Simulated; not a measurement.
## Electronic structure of H6OSi2 in real space

```yaml
atoms:
  - { symbol: Si, position_ang: [0.0258, 0.0130, -0.1254] }
  - { symbol: O, position_ang: [-0.3563, -0.1692, 1.4767] }
  - { symbol: Si, position_ang: [-1.3940, -0.4441, 2.7390] }
  - { symbol: H, position_ang: [-2.4624, -1.4066, 2.3366] }
  - { symbol: H, position_ang: [-0.6256, -1.0132, 3.8796] }
  - { symbol: H, position_ang: [-2.0322, 0.8344, 3.1657] }
  - { symbol: H, position_ang: [1.5067, -0.0112, -0.2697] }
  - { symbol: H, position_ang: [-0.4965, 1.3127, -0.6394] }
  - { symbol: H, position_ang: [-0.5671, -1.0965, -0.9289] }
```

Theory: RKS B3LYP/def2-SVP.

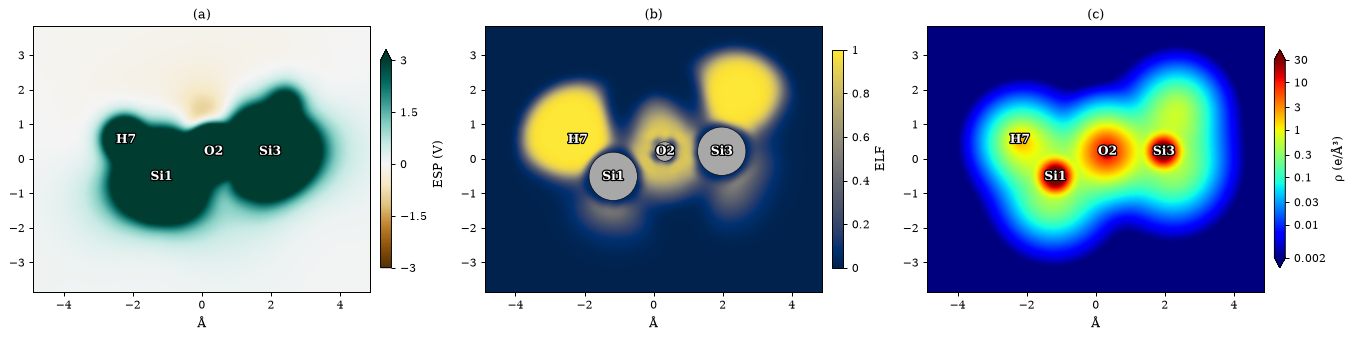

Figure 1. (a) molecular electrostatic potential; (b) electron localisation function; (c) electron density on the plane of atoms O2, Si1 and H7. Grey discs cover the atomic cores in the ELF map.

What do the fields say about this system?

Answer. The plane passes through Si, O and H nuclei. Si–O (1.66 Å): ρ at the midpoint is about 1 e/Å³; the ELF peaks at about 0.85 between the atoms: a polar covalent bond. Si–H (1.49 Å): ρ is about 0.77 e/Å³ halfway; the ELF climbs to about 1 towards the hydrogen, as it does in any bond to H. The ELF also peaks beside O2, away from the bonds: lone-pair regions. In this plane, outside the dense part of the molecule, the potential is most negative (−0.9 V) near O2.

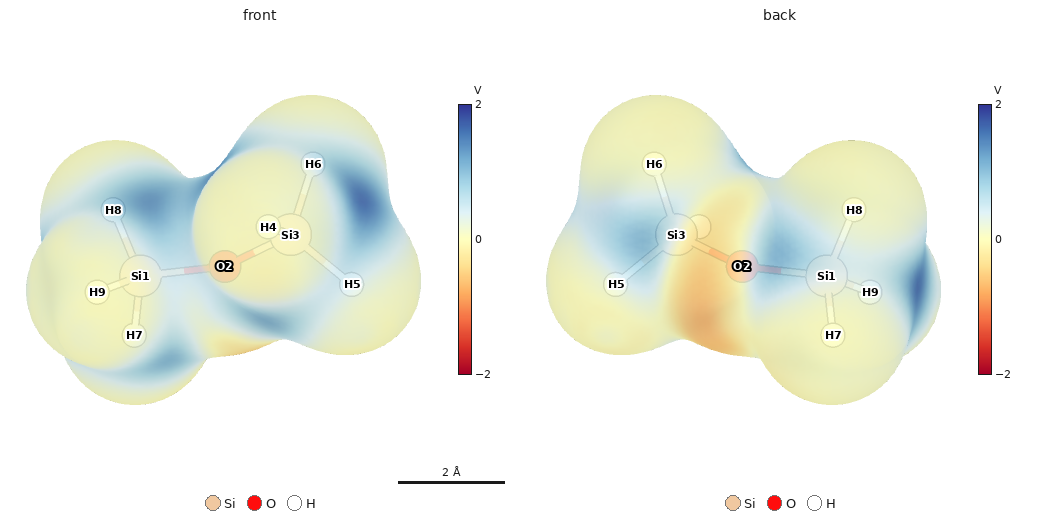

Figure 2. The electrostatic potential painted on the density surface at 0.002 e/bohr³, seen from the front and from behind; the colour scale runs from red (negative) to blue (positive).

Which sites attract a positive test charge, and which a negative one?

Answer. A positive charge is drawn to the negative regions and a negative charge to the positive ones. The most negative region (about −0.7 V) lies over O2, the most positive (about +1.6 V) over Si1 and Si3.

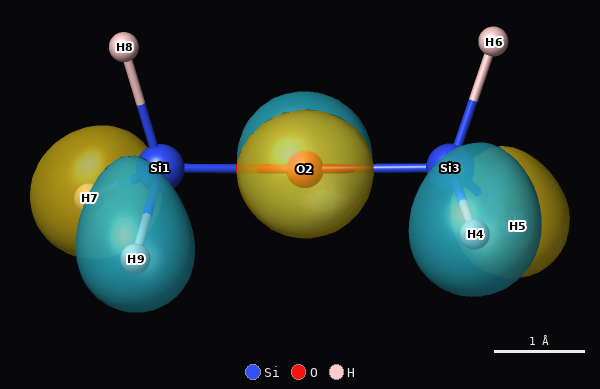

Figure 3. The HOMO−1 at ±0.15 Å⁻³ᐟ² (yellow and cyan are the two phases), seen across its widest extent.

Where does this orbital lie, and at what energy?

Answer. By Hirshfeld shares it lies mainly on O2 (about 35 %), Si3 (about 15 %), Si1 (about 15 %), H4 (about 10 %), H7 (about 10 %) and H9 (about 10 %). Its energy is −8.41 eV.

Run time: the B3LYP/def2-SVP relaxation behind this (9 atoms in its input) needed 28 s on one thread of Arm Neoverse N1, with a peak memory of 0.15 GiB. The command was `dft run input.yaml --threads 1 --pin off --max-ram 2048MiB --backend cpu --events-out ev --progress --plain --runs-dir out`. The host was shared with other jobs. The program was a development build.
